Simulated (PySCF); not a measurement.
## Geometry relaxation of CH3Al (charge +1)

The run: geometry relaxation of CH3Al, charge +1, multiplicity 2, SMILES [CH3][Al+]. Method and program: PBE0-D3(BJ)/def2-SVP geometry optimisation, gas phase (PySCF 2.14.0).

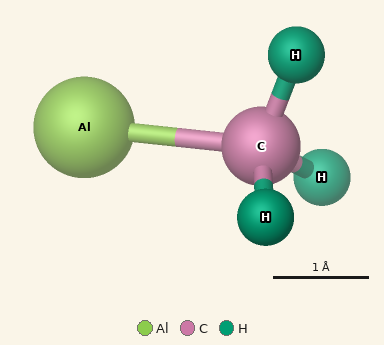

Figure 1. The input geometry (ball-and-stick view, seen at a tilt). Sticks mark near contacts. Bond lengths as drawn: Al–C 1.97 Å and C–H 1.10 Å.

**Input file**
```
{"job": {"xc": "PBE0", "basis": "def2-SVP", "d3": "d3bj", "grid": 1, "kind": "geom"}, "charge": 1, "multiplicity": 2}
Al     0.739312    -0.676560    -0.025189
C      0.462487    -1.863132     1.527328
H      1.084728    -2.764467     1.427203
H     -0.593742    -2.163778     1.587076
H      0.738108    -1.339568     2.454474
```

The first line tells a small driver script what to run in PySCF; the rest is the geometry in Å.

Launch command:
```bash
OMP_NUM_THREADS=1 python <driver script> task.json out
```

**The program's output**
```
step   0  E = -281.75130832  max force = 0.004609
step   1  E = -281.75153161  max force = 0.004649
step   2  E = -281.75180523  max force = 0.001622
step   3  E = -281.75190779  max force = 0.001983
step   4  E = -281.75191760  max force = 0.000971
step   5  E = -281.75192011  max force = 0.000054
optimisation converged
```

**Trajectory as extended XYZ (Å, eV, eV/Å), 6 frames, from step=0 to step=5**
```
5
Properties=species:S:1:pos:R:3:forces:R:3 step=0 energy=-7666.84361
Al    0.7393   -0.6766   -0.0252   -0.0272  -0.1173   0.1522
C     0.4625   -1.8631    1.5273   -0.0382  -0.1613   0.2143
H     1.0847   -2.7645    1.4272    0.1549  -0.0381  -0.1987
H    -0.5937   -2.1638    1.5871   -0.1750   0.0797  -0.1673
H     0.7381   -1.3396    2.4545    0.0855   0.2370  -0.0005
5
Properties=species:S:1:pos:R:3:forces:R:3 step=1 energy=-7666.84969
Al    0.3813   -1.9380   -0.3678    0.0248   0.0979  -0.0273
C     0.5001   -1.7321    1.5871    0.0687   0.2390   0.0255
H     1.1877   -2.5278    1.9120   -0.0328  -0.1044   0.1192
H    -0.5257   -1.8730    1.9621   -0.0212  -0.1117   0.0841
H     0.8865   -0.7363    1.8786   -0.0395  -0.1208  -0.2016
5
Properties=species:S:1:pos:R:3:forces:R:3 step=2 energy=-7666.85713
Al    0.3853   -1.9221   -0.3700    0.0153   0.0584  -0.0120
C     0.4997   -1.7342    1.5878   -0.0130  -0.0532   0.0252
H     1.1821   -2.5322    1.9270   -0.0329  -0.0006   0.0422
H    -0.5236   -1.8812    1.9727    0.0196  -0.0285   0.0281
H     0.8863   -0.7375    1.8546    0.0110   0.0239  -0.0834
5
Properties=species:S:1:pos:R:3:forces:R:3 step=3 energy=-7666.85992
Al    0.3899   -1.9047   -0.3719    0.0037   0.0137  -0.0032
C     0.4981   -1.7406    1.5893   -0.0291  -0.1020   0.0134
H     1.1772   -2.5354    1.9424    0.0077   0.0282  -0.0042
H    -0.5217   -1.8882    1.9835    0.0078   0.0277  -0.0039
H     0.8863   -0.7382    1.8287    0.0099   0.0324  -0.0021
5
Properties=species:S:1:pos:R:3:forces:R:3 step=4 energy=-7666.86019
Al    0.3910   -1.9008   -0.3723    0.0011   0.0038  -0.0009
C     0.4972   -1.7439    1.5898   -0.0143  -0.0500   0.0055
H     1.1782   -2.5354    1.9454    0.0071   0.0151  -0.0049
H    -0.5222   -1.8877    1.9857    0.0024   0.0173  -0.0037
H     0.8857   -0.7394    1.8235    0.0037   0.0137   0.0040
5
Properties=species:S:1:pos:R:3:forces:R:3 step=5 energy=-7666.86026
Al    0.3915   -1.8992   -0.3725   -0.0001  -0.0001   0.0003
C     0.4966   -1.7461    1.5901   -0.0009  -0.0028  -0.0003
H     1.1796   -2.5351    1.9464    0.0013   0.0010  -0.0009
H    -0.5229   -1.8863    1.9865   -0.0002   0.0018  -0.0005
H     0.8851   -0.7405    1.8216   -0.0001   0.0000   0.0013
```

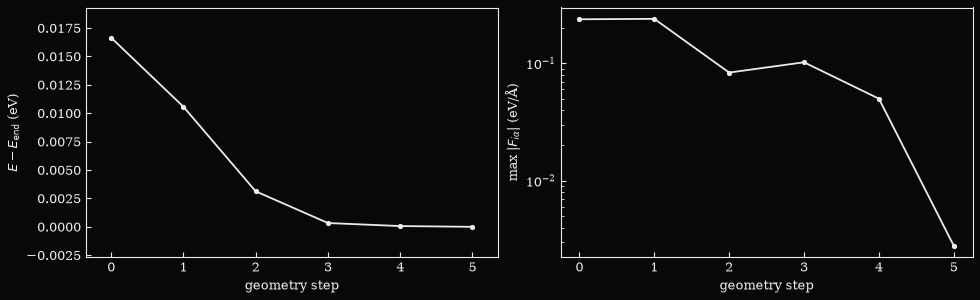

Figure 2. Progress of the relaxation, step by step (steps are counted from 0).

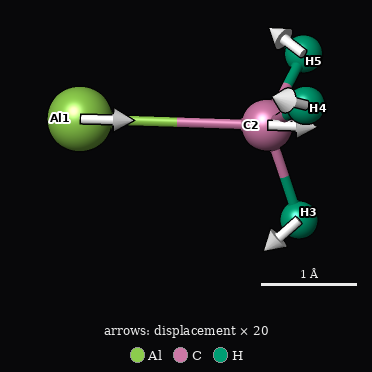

Figure 3. The starting structure with the displacements as white arrows, magnified 20 times (ball-and-stick view, seen at a tilt). The two geometries are laid on each other by the best rigid fit. The atom that moves furthest after the best rigid fit is Al1 (0.030 Å). By element the largest moves are Al 0.030 Å, C 0.027 Å, H 0.027 Å. Among the angles that change: Al1–C2–H3 110.0° → 107.4°, H3–C2–H4 108.9° → 111.4°. After 5 geometry steps the energy has fallen by 0.017 eV. Largest force component: 0.24 eV/Å at the start, 0.0028 eV/Å at the end. (Atoms are counted from 1 in the order of the input.)

**Results in brief**

| quantity | value |
| --- | --- |
| outcome | converged |
| total energy | −281.751920 hartree |
| ⟨S²⟩ | 0.758 |
| point group | C3v |
| hardware | 1 CPU thread, shared host |
| wall time | 3.9 s |
| peak memory | 0.42 GiB |
